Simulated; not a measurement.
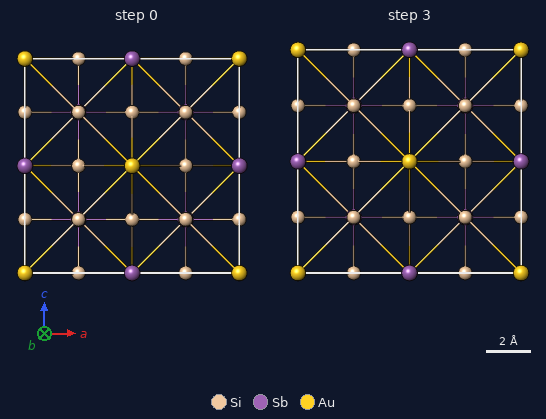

The structure of crystalline Si$_{6}$Sb$_{3}$Au (a generated structure, set up in Fm-3m) (coarse preliminary run) before (left) and after (right) a relaxation, at one scale.

The picture is a ball-and-stick view of the conventional cell (4 times the calculation's cell), seen along the b axis. Lengths and directions refer to the drawn axes.

All numbers below come from DFT PBE, scalar-relativistic, plane waves, PAW. (plane-wave cutoff 420 eV; k-point mesh 4 × 4 × 4; occupations gaussian; smearing width 0.1 eV; no spin polarisation; cell and atoms relaxed; force threshold 0.04 eV/Å; at most 70 steps)

Summarise the run.

The energy falls by 59.6 meV per atom in 2 accepted moves (3 points after the start). All forces vanish by symmetry, so only the cell relaxes. Pressure: 6.95 GPa at the start and 0.10 GPa at the end. The SCF was repeated once at an unchanged geometry on a basis and grid sized afresh for the cell, which shifted the energy by 0.6 meV per atom at most. No atom moves by more than 0.005 Å relative to the cell. Cell: a = b = c 9.847 → 10.248 Å (+4.1 %). Volume +12.7 %. Among the contacts that change: Au–Si 3.482 → 3.623 Å, Sb–Si 2.462 → 2.562 Å. The space group stays Fm-3m (No. 225). The run took 22 s on 1 thread of Intel(R) Xeon(R) CPU @ 2.80GHz (Skylake/Cascade Lake), on a shared host, peak memory 0.61 GiB.
